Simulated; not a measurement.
## Electronic structure of Al₂BH₅O (SMILES [BH2][Al]([OH])[AlH2]) in real space

Input

```
crystal:
  periodic: [false, false, false]
  atoms:
    - { symbol: B, position_ang: [-0.0478, 2.12748, -1.02528] }
    - { symbol: Al, position_ang: [-0.05211, 0.26211, -0.0867] }
    - { symbol: O, position_ang: [-1.37993, 0.1994, 0.91383] }
    - { symbol: Al, position_ang: [0.90519, -2.06372, 0.39157] }
    - { symbol: H, position_ang: [-0.41053, 2.23885, -2.14246] }
    - { symbol: H, position_ang: [0.69787, 2.97734, -0.68841] }
    - { symbol: H, position_ang: [-2.13582, 0.16718, 1.48677] }
    - { symbol: H, position_ang: [0.14395, -2.88532, 1.52234] }
    - { symbol: H, position_ang: [2.09192, -2.93464, -0.19629] }
basis:
  gaussian: { orbitals: def2-SVP }
hamiltonian:
  xc: b3lyp
  dispersion: d4
relax:
  f_tol: 0.015
  max_steps: 40
output:
  orbitals: {}
```

Command:

```sh
dft run input.yaml --threads 1 --pin off --max-ram 2048MiB --backend cpu --events-out ev --progress --plain --runs-dir out
```

The fields are those of the relaxed geometry.

Computed with an electronic-structure code, RKS B3LYP-D4/def2-SVP.

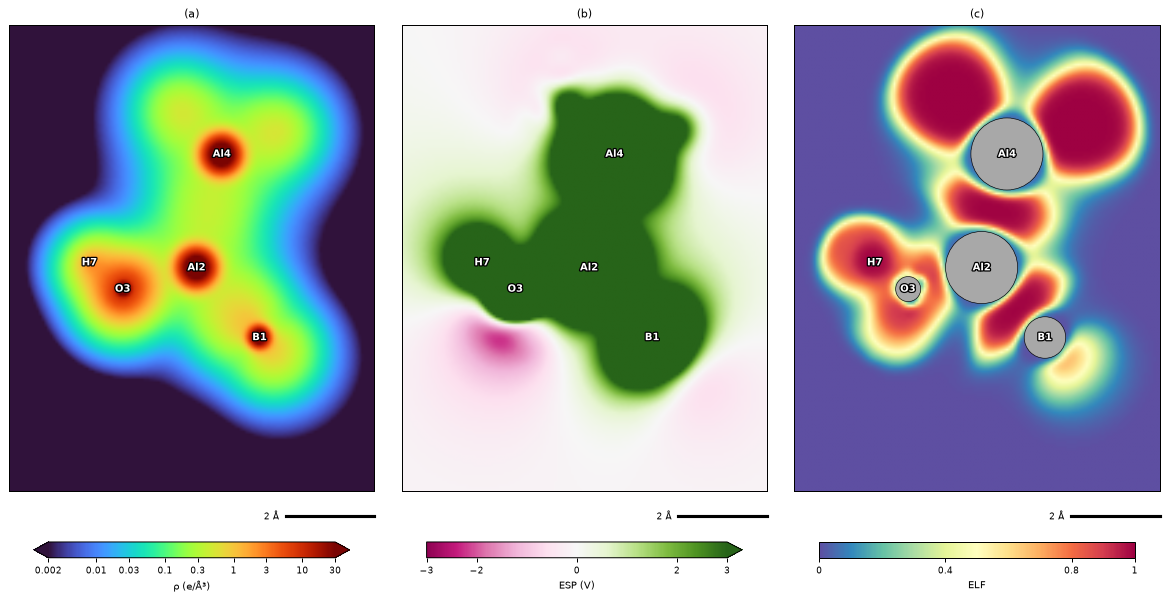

Figure 1. (a) electron density; (b) molecular electrostatic potential; (c) electron localisation function on the plane of atoms B1, Al2 and Al4. Grey discs cover the atomic cores in the ELF map.

Q: Read the bonding off the picture.

A: The plane passes through B, Al, O and H nuclei.
Al–O (1.72 Å): ρ is about 0.8 e/Å³ halfway; the ELF peaks at about 0.85 in the valence shell of O, 0.6 Å from its nucleus, and is about 0.40 at the midpoint.
Al–B (2.12 Å): ρ at the midpoint is about 0.61 e/Å³; the ELF peaks at about 1 between the atoms, as expected for a covalent bond.
Al–Al (2.62 Å): ρ is about 0.39 e/Å³ halfway; the ELF peaks at about 1 between the atoms, as expected for a shared electron pair.
O–H (0.96 Å): ρ is about 3.6 e/Å³ halfway; the ELF climbs to about 1 towards the hydrogen, as it does in any bond to H: a covalent bond by its length.
The ELF also peaks beside O3, away from the bonds: lone-pair regions.
In this plane, outside the dense part of the molecule, the potential is most negative (−2.2 V) near O3.

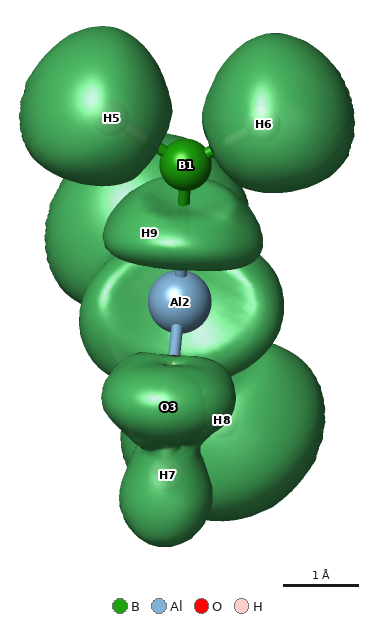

Figure 2. Isosurface of the electron localisation function at 0.8 (green), seen at an oblique angle. Core shells and regions of very low density are left out.

Q: Identify the bonds, lone pairs and shells in this picture.

A: The surface consists of one region between bonded Al–Al atoms (shared pairs), one region between bonded Al–B atoms (shared pairs), four regions around hydrogen nuclei and one joined region spread over several atoms (H, O), in which their bonds and any lone pairs are merged.

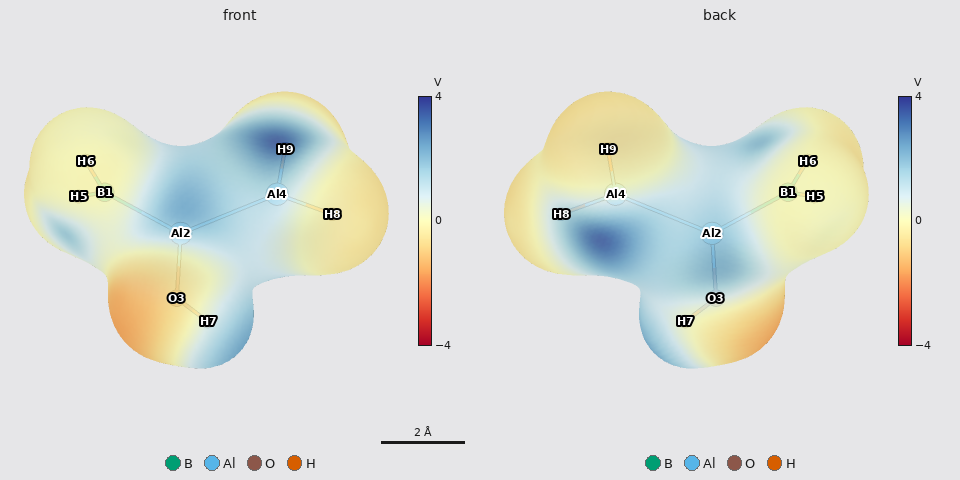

Figure 3. The electrostatic potential painted on the density surface at 0.002 e/bohr³, seen from the front and from behind; the colour scale runs from red (negative) to blue (positive).

Q: Which sites attract a positive test charge, and which a negative one?

A: A positive charge is drawn to the negative regions and a negative charge to the positive ones. The most negative region (about −1.5 V, or −35 kcal/mol for a unit charge) lies over O3, the most positive (about +3.4 V, or +78 kcal/mol for a unit charge) over Al4. O3 is a likely acceptor of a hydrogen bond.

Time and hardware: the B3LYP-D4/def2-SVP relaxation behind this (9 atoms in its input) took 92 s of wall time on one thread of Arm Neoverse V1, with a peak memory of 0.17 GiB. The host was shared, and the program was a development build.
